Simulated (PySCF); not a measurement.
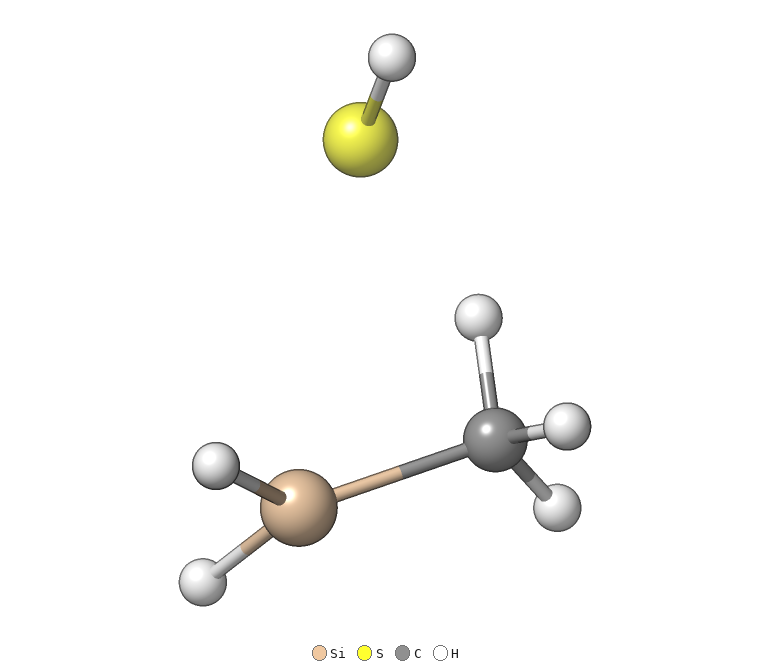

(Drawn from a calculation with PySCF.)

Every bond is drawn as one stick, whatever its order.

Geometry: start.

Identify the structure.

The species is CH₆SSi. Judged by distances it falls into 2 fragments: CH5Si, HS. Coordination: 1 Si trigonal planar; 1 C tetrahedral.

The PBE0-D4/def2-SVP run behind this (9 atoms in its input) took 63 s (wall time) on 4 threads of Arm Neoverse V1. The host was shared with other jobs, which can slow a run.
